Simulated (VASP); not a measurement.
## From one sheet to two: 1T-CdI2 monolayer

What are the lattice, gap and band positions of 1T-CdI2 monolayer, and what does a second sheet change?

Main program and level: VASP 6.6.1; optB86b-vdW; plane waves and PAW (Cd, I), in the first sound run; inputs show where later runs differ.

## (1) The starting structure

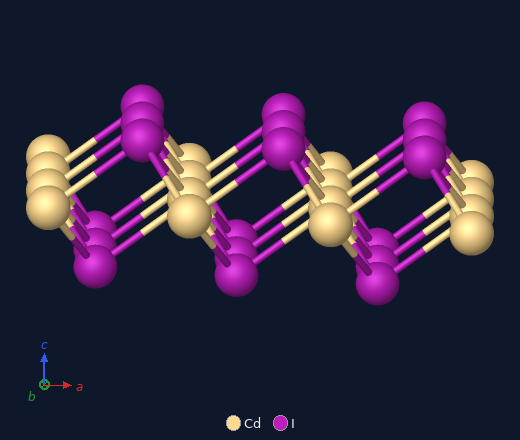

The cell as given, nearly edge on (cadmium orange, iodine pink). 3×3×1 cells are drawn. Some periodic images of atoms are drawn too.

The cell holds 3 atoms: 1 Cd and 2 I. Its edges and angles: a = 4.330 Å, b = 4.330 Å, c = 22.000 Å, α = 90.0°, β = 90.0°, γ = 120.0°. Vacuum lies along c.

As a file:

```cif
data_structure
_symmetry_space_group_name_H-M 'P 1'
_symmetry_Int_Tables_number 1
_cell_length_a 4.3300
_cell_length_b 4.3300
_cell_length_c 22.0000
_cell_angle_alpha 90.000
_cell_angle_beta 90.000
_cell_angle_gamma 120.000
_cell_volume 357.21
loop_
_atom_site_label
_atom_site_type_symbol
_atom_site_fract_x
_atom_site_fract_y
_atom_site_fract_z
_atom_site_occupancy
Cd1 Cd 0.00000 0.00000 0.50000 1
I2 I 0.33333 0.66667 0.41818 1
I3 I 0.66667 0.33333 0.58182 1
```

## (2) Relaxing the monolayer

The sheet's cell relaxes in its plane with the atoms, while the vacuum is kept.

INCAR reads:

```
SYSTEM = CdI2
PREC = Normal
ENCUT = 360
EDIFF = 1E-06
NELM = 120
ISMEAR = 0
SIGMA = 0.03
LREAL = .FALSE.
ALGO = Normal
GGA = MK
AGGAC = 0
LUSE_VDW = .TRUE.
PARAM1 = 0.1234
PARAM2 = 1
LASPH = .TRUE.
NBANDS = 19
LORBIT = 11
LWAVE = .FALSE.
LCHARG = .FALSE.
KPAR = 4
IBRION = 2
NSW = 50
ISIF = 3
EDIFFG = -0.015
POTIM = 0.4
IDIPOL = 3
LDIPOL = .TRUE.
DIPOL = 0.5 0.5 0.5
LATTICE_CONSTRAINTS = .TRUE. .TRUE. .FALSE.
```

POSCAR reads:

```
CdI2
1.0
    4.3300000000      0.0000000000      0.0000000000
   -2.1650000000      3.7498899984      0.0000000000
    0.0000000000      0.0000000000     22.0000000000
Cd I
1 2
Direct
    0.0000000000      0.0000000000      0.5000000000
    0.3333333333      0.6666666667      0.4181818182
    0.6666666667      0.3333333333      0.5818181818
```

KPOINTS reads:

```
Automatic mesh
0
Gamma
9 9 1
0 0 0
```

PAW data sets: Cd and I (PBE family, release 64).

The run is started by

```
> mpirun -np 4 vasp_std
```

The program printed:

```text
[banner, memory and clock lines left out]
running    4 mpi-ranks, on    1 nodes
 distrk:  each k-point on    1 cores,    4 groups
 distr:  one band on    1 cores,    1 groups

 POSCAR found type information on POSCAR CdI
 POSCAR found :  2 types and       3 ions
|                                                                             |
|               ----> ADVICE to this user running VASP <----                  |
|                                                                             |
|     You have switched on vdW-DFT.                                           |
|     This routine was written and supplied by Jiri Klimes. We recommend      |
|     that you carefully read and cite the following publications:            |
|       J. Klimes, D.R. Bowler, A. Michelides                                 |
|          J. Phys.: Cond Matt. 22 022201 (2010)                              |
|       J. Klimes, D.R. Bowler, A. Michelides                                 |
|          Phys. Rev. B. 83, 195131 (2011)                                    |
|     and references therein.                                                 |
|                                                                             |

|                                                                             |
|               ----> ADVICE to this user running VASP <----                  |
|                                                                             |
|     You enforced a specific xc type in the INCAR file but a different       |
|     [... a line on the potential file left out ...]
|     I HOPE YOU KNOW WHAT YOU ARE DOING!                                     |
|                                                                             |

 LDA part: xc-table for (Slater+PW92), standard interpolation
 POSCAR, INCAR and KPOINTS ok, starting setup
 FFT: planning ... GRIDC
 FFT: planning ... GRID_SOFT
 FFT: planning ... GRID
 WAVECAR not read
 entering main loop
       N       E                     dE             d eps       ncg     rms          rms(c)
DAV:   1     0.181506514029E+03    0.18151E+03   -0.72422E+03   456   0.738E+02
DAV:   2     0.180551604104E+02   -0.16345E+03   -0.16057E+03   616   0.185E+02
DAV:   3     0.176911764108E+01   -0.16286E+02   -0.16231E+02   521   0.700E+01
DAV:   4     0.132944090926E+01   -0.43968E+00   -0.43949E+00   666   0.113E+01
DAV:   5     0.132568662626E+01   -0.37543E-02   -0.37542E-02   569   0.111E+00    0.498E+00
DAV:   6     0.168817898849E+01    0.36249E+00   -0.74322E-01   511   0.764E+00    0.447E+00
DAV:   7     0.171542999020E+01    0.27251E-01   -0.19496E-01   591   0.247E+00    0.210E+00
DAV:   8     0.171499723211E+01   -0.43276E-03   -0.21023E-02   559   0.147E+00    0.322E-01
DAV:   9     0.171460947985E+01   -0.38775E-03   -0.37362E-03   540   0.549E-01    0.753E-02
DAV:  10     0.171429315329E+01   -0.31633E-03   -0.59215E-04   525   0.233E-01    0.533E-02
DAV:  11     0.171383721531E+01   -0.45594E-03   -0.20293E-04   559   0.729E-02    0.212E-02
DAV:  12     0.171361497039E+01   -0.22224E-03   -0.44235E-05   614   0.301E-02    0.124E-02
DAV:  13     0.171327105531E+01   -0.34392E-03   -0.96185E-05   564   0.329E-02    0.756E-03
DAV:  14     0.171322737379E+01   -0.43682E-04   -0.29131E-06   556   0.969E-03    0.569E-03
DAV:  15     0.171297671101E+01   -0.25066E-03   -0.11545E-04   559   0.308E-02    0.253E-03
DAV:  16     0.171292977155E+01   -0.46939E-04   -0.11321E-05   520   0.118E-02    0.152E-03
DAV:  17     0.171291280014E+01   -0.16971E-04   -0.16681E-06   462   0.824E-03    0.575E-04
DAV:  18     0.171290076147E+01   -0.12039E-04   -0.16244E-06   452   0.604E-03    0.408E-04
DAV:  19     0.171289587301E+01   -0.48885E-05   -0.47300E-07   471   0.269E-03    0.299E-04
DAV:  20     0.171289261511E+01   -0.32579E-05   -0.40286E-07   443   0.234E-03    0.250E-04
DAV:  21     0.171289206633E+01   -0.54878E-06   -0.36306E-08   471   0.961E-04
   1 F= 0.17128921E+01 E0= 0.17128921E+01  d E =0.171289E+01
 curvature:   0.00 expect dE= 0.000E+00 dE for cont linesearch  0.000E+00
 trial: gam= 0.00000 g(F)=  0.132E-01 g(S)=  0.574E-01 ort = 0.000E+00 (trialstep = 0.100E+01)
 search vector abs. value=  0.706E-01
 bond charge predicted
       N       E                     dE             d eps       ncg     rms          rms(c)
DAV:   1     0.133795136238E+01   -0.37494E+00   -0.87503E+00   465   0.237E+01    0.378E+00
DAV:   2     0.161483457212E+01    0.27688E+00   -0.74381E-01   512   0.900E+00    0.135E+00
DAV:   3     0.165450736301E+01    0.39673E-01   -0.82785E-02   531   0.193E+00    0.975E-01
DAV:   4     0.166298223536E+01    0.84749E-02   -0.12582E-02   507   0.613E-01    0.355E-01
DAV:   5     0.166369868314E+01    0.71645E-03   -0.22863E-03   570   0.416E-01    0.192E-01
DAV:   6     0.166368971440E+01   -0.89687E-05   -0.34545E-04   595   0.174E-01    0.582E-02
DAV:   7     0.166369689827E+01    0.71839E-05   -0.38903E-05   519   0.470E-02    0.236E-02
DAV:   8     0.166369101281E+01   -0.58855E-05   -0.35111E-06   489   0.149E-02    0.128E-02
DAV:   9     0.166368303375E+01   -0.79791E-05   -0.12880E-06   423   0.748E-03    0.199E-03
DAV:  10     0.166367380298E+01   -0.92308E-05   -0.65677E-07   454   0.420E-03    0.772E-04
DAV:  11     0.166365950534E+01   -0.14298E-04   -0.24867E-06   446   0.601E-03    0.138E-03
DAV:  12     0.166365566915E+01   -0.38362E-05   -0.25725E-07   472   0.283E-03    0.482E-04
DAV:  13     0.166365103185E+01   -0.46373E-05   -0.53076E-07   438   0.388E-03    0.343E-04
DAV:  14     0.166364976094E+01   -0.12709E-05   -0.11886E-07   488   0.253E-03    0.226E-04
DAV:  15     0.166364932622E+01   -0.43472E-06   -0.20579E-08   439   0.124E-03
   2 F= 0.16636493E+01 E0= 0.16636493E+01  d E =-.492427E-01
[...]
3 F= 0.16568810E+01 E0= 0.16568810E+01  d E =-.560111E-01
[...]
4 F= 0.16568662E+01 E0= 0.16568662E+01  d E =-.560258E-01
[...]
5 F= 0.16560153E+01 E0= 0.16560153E+01  d E =-.850929E-03
[...]
6 F= 0.16542052E+01 E0= 0.16542052E+01  d E =-.266104E-02
[...]
7 F= 0.16538759E+01 E0= 0.16538759E+01  d E =-.299033E-02
 curvature:  -1.74 expect dE=-0.218E-03 dE for cont linesearch -0.165E-03
 ZBRENT: bracketing found
 ZBRENT: interpolating
 opt :   8.1969  next Energy=     1.653474 (dE=-0.339E-02)
 bond charge predicted
       N       E                     dE             d eps       ncg     rms          rms(c)
DAV:   1     0.165010355796E+01   -0.37731E-02   -0.26843E-01   471   0.350E+00    0.487E-01
DAV:   2     0.165288230484E+01    0.27787E-02   -0.15646E-02   549   0.113E+00    0.146E-01
DAV:   3     0.165335013472E+01    0.46783E-03   -0.10168E-03   559   0.236E-01    0.105E-01
DAV:   4     0.165346310556E+01    0.11297E-03   -0.16456E-04   523   0.729E-02    0.436E-02
DAV:   5     0.165347322184E+01    0.10116E-04   -0.48053E-05   587   0.510E-02    0.178E-02
DAV:   6     0.165347353029E+01    0.30845E-06   -0.40751E-06   603   0.178E-02
   8 F= 0.16534735E+01 E0= 0.16534735E+01  d E =-.339269E-02
 curvature:  -4.24 expect dE=-0.987E-04 dE for cont linesearch -0.136E-07
 trial: gam=-0.00374 g(F)=  0.239E-05 g(S)=  0.209E-04 ort = 0.165E-05 (trialstep = 0.252E+01)
 search vector abs. value=  0.233E-04
 reached required accuracy - stopping structural energy minimisation
```

Wall time 4.4 min (4 MPI ranks of Intel Xeon 6975P-C (Granite Rapids), shared host); peak memory 1.9 GiB.

The logs omit lines about the potential files and the build; timing stands in the text.

From OUTCAR (step 2):

```text
ion  position               nearest neighbor table
   1  0.000  0.000  0.500-   2 3.08   3 3.08   3 3.08   2 3.08   3 3.08   2 3.08
   2  0.333  0.667  0.418-   1 3.08   1 3.08   1 3.08
   3  0.667  0.333  0.582-   1 3.08   1 3.08   1 3.08

  LATTYP: Found a hexagonal cell.
 ALAT       =     4.3300000000
 C/A-ratio  =     5.0808314088

 Subroutine GETGRP returns: Found 12 space group operations
 (whereof 12 operations were pure point group operations)

The static configuration has the point symmetry D_3d.

 Found     12 irreducible k-points:

   k-points           NKPTS =     12   k-points in BZ     NKDIM =     12   number of bands    NBANDS=     19

   dimension x,y,z NGX =    20 NGY =   20 NGZ =  108
   dimension x,y,z NGXF=    40 NGYF=   40 NGZF=  216

   ENCUT  =  360.0 eV  26.46 Ry    5.14 a.u.   6.70  6.70 34.04*2*pi/ulx,y,z

   NELECT =      26.0000    total number of electrons

 k-points in reciprocal lattice and weights: Automatic mesh
   0.00000000  0.00000000  0.00000000       0.012
   0.11111111  0.00000000  0.00000000       0.074
   0.22222222  0.00000000  0.00000000       0.074
   0.33333333  0.00000000  0.00000000       0.074
   0.44444444  0.00000000  0.00000000       0.074
   0.11111111  0.11111111  0.00000000       0.074
   0.22222222  0.11111111  0.00000000       0.148
   0.33333333  0.11111111  0.00000000       0.148
   0.44444444  0.11111111  0.00000000       0.074
   0.22222222  0.22222222  0.00000000       0.074
   0.33333333  0.22222222  0.00000000       0.148
   0.33333333  0.33333333  0.00000000       0.025

 dipolmoment           0.000000      0.000000     -0.000000 electrons x Angstroem

 average (electrostatic) potential at core
       1 -44.4825       2 -98.5028       3 -98.5028

 E-fermi :  -3.6396

 k-point     1 :       0.0000    0.0000    0.0000
  band No.  band energies     occupation
    ...
      9      -4.7219      2.00000
     10      -4.0513      2.00000
     11      -4.0513      2.00000
     12      -3.7783      2.00000
     13      -3.7783      2.00000
     14      -0.9991      0.00000
     15       0.7673      0.00000
     16       1.6116      0.00000
     17       1.6694      0.00000
     18       2.5401      0.00000
    ...

 k-point     2 :       0.1111    0.0000    0.0000
  band No.  band energies     occupation
    ...
      9      -4.6891      2.00000
     10      -4.5388      2.00000
     11      -4.2178      2.00000
     12      -4.1436      2.00000
     13      -3.7815      2.00000
     14      -0.6737      0.00000
     15       1.2059      0.00000
     16       1.6162      0.00000
     17       1.7259      0.00000
     18       2.3471      0.00000
    ...

 k-point     3 :       0.2222    0.0000    0.0000
  band No.  band energies     occupation
    ...
      9      -5.4627      2.00000
     10      -4.8662      2.00000
     11      -4.5515      2.00000
     12      -4.4969      2.00000
     13      -3.8474      2.00000
     14      -0.5270      0.00000
     15       1.2339      0.00000
     16       1.9876      0.00000
     17       2.1926      0.00000
     18       2.7881      0.00000
    ...

Total vdW correction in eV:      5.8319791

  Total        0.0285014      0.0285014     -0.1281928     -0.0000000      0.0000000      0.0000000
  in kB        0.1338969      0.1338969     -0.6022385     -0.0000000      0.0000000      0.0000000
  external PRESSURE =      -0.1114816 kB  Pullay stress =       0.0000000 kB

  energy-cutoff  :      360.00
  volume of cell :      341.04
      direct lattice vectors                 reciprocal lattice vectors
     4.230835987 -0.000000000  0.000000000     0.236359907  0.136462456  0.000000000
    -2.115417994  3.664011444  0.000000000     0.000000000  0.272924912  0.000000000
     0.000000000  0.000000000 22.000000000     0.000000000  0.000000000  0.045454545

 POSITION                                       TOTAL-FORCE (eV/Angst)
 -----------------------------------------------------------------------------------
      0.00000     -0.00000     11.00000         0.000000      0.000000      0.000000
     -0.00000      2.44267      9.25551         0.000000      0.000000     -0.005563
      2.11542      1.22134     12.74449        -0.000000     -0.000000      0.005563
 -----------------------------------------------------------------------------------
    total drift:                                0.000000      0.000000      0.000000

  FREE ENERGIE OF THE ION-ELECTRON SYSTEM (eV)
  ---------------------------------------------------
  free  energy   TOTEN  =         1.6534735303 eV

  energy  without entropy=        1.6534735303  energy(sigma->0) =        1.65347353

Total vdW correction in eV:      5.8319976

 reached required accuracy - stopping structural energy minimisation

 vacuum level on the upper side and lower side of the slab         2.550         2.550

 total charge
# of ion       s       p       d       tot
------------------------------------------
    1        0.390   0.239   9.567  10.196
    2        1.517   2.765   0.013   4.295
    3        1.517   2.765   0.013   4.295
--------------------------------------------------
tot          3.424   5.768   9.593  18.786

[... 3 further parts left out ...]
```

The gap is read on the k-mesh alone, so it is an upper bound where the band edges lie off the mesh. The PAW data sets were made with PBE, which is usual practice but a small mismatch for other functionals. The run keeps the 12 symmetry operations of its start, so it cannot find a distortion of lower symmetry.

Step by step:

```csv
step,energy less that of the first step (eV),largest force (eV/Å),pressure (GPa),volume (Å³)
1,0.0000,0.4135,-0.69,357.21
2,-0.0492,0.2119,-0.30,343.62
3,-0.0560,0.0985,-0.06,337.14
4,-0.0560,0.0911,-0.05,336.74
5,-0.0569,0.0784,-0.04,337.32
6,-0.0587,0.0396,-0.03,339.05
7,-0.0590,0.0396,0.00,342.53
8,-0.0594,0.0056,-0.01,341.04
```

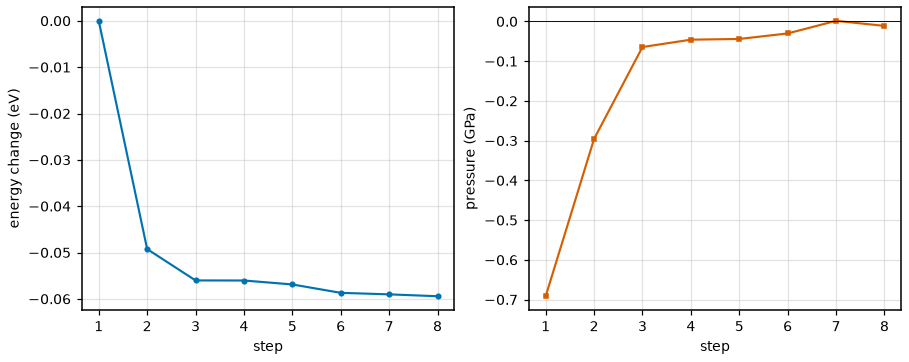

Energy and pressure along the relaxation.

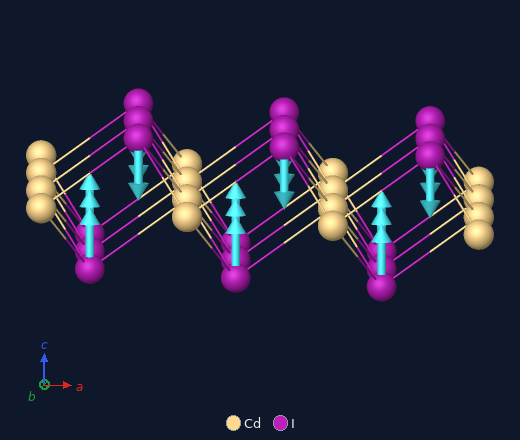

Displacements in the relaxation, exaggerated, measured against the changing cell; the longest in the cell stands for 0.06 Å. 3×3×1 cells are drawn. Some periodic images of atoms are drawn too.

```csv
cell as run,before,after,change
a (Å),4.330,4.231,-2.3 %
b (Å),4.330,4.231,-2.3 %
```

The atoms that moved most (Å, along periodic axes as changes of fractional coordinates times the final cell, across vacuum about the mean position):

```csv
atom,dx,dy,dz,length
I3,0.000,0.000,-0.056,0.056
I2,0.000,0.000,0.056,0.056
```

Final coordinates:

```cif
data_structure
_symmetry_space_group_name_H-M 'P 1'
_symmetry_Int_Tables_number 1
_cell_length_a 4.2308
_cell_length_b 4.2308
_cell_length_c 22.0000
_cell_angle_alpha 90.000
_cell_angle_beta 90.000
_cell_angle_gamma 120.000
_cell_volume 341.04
loop_
_atom_site_label
_atom_site_type_symbol
_atom_site_fract_x
_atom_site_fract_y
_atom_site_fract_z
_atom_site_occupancy
Cd1 Cd 0.00000 0.00000 0.50000 1
I2 I 0.33333 0.66667 0.42071 1
I3 I 0.66667 0.33333 0.57929 1
```

Numbers from this step:

```
electronic steps               : 88
electrons                      : 26
free energy (TOTEN)            : 1.653 eV
Fermi energy                   : -3.640 eV
metallic                       : no
dipole moment                  : 0, 0, 0 e·Å
gap on the k-mesh              : 2.405 eV
least direct gap on the k-mesh : 2.634 eV
```

The run ended after 8 ionic steps, 0.059 eV below its first step, once forces and stress met EDIFFG = -0.015.

(Continued in part 2 of 6.)

[Lines on the potential files, build, host, timing and source positions are cut from VASP's logs without a mark.]

[Logs are printed without paths, hosts, clocks, repeated set-up lines and the standing remarks that a program may print on its own settings, such as how far it seeks lower states.]

[Hosts, paths, dates, database ids (printed as entryN), source tags and the programs' standing remarks are cut or masked in the printed files.]

[Runs that stopped without an error message from VASP are left out.]

[In band tables of VASP the shares of atoms and orbitals are scaled to a sum of 1 inside the atoms' spheres.]
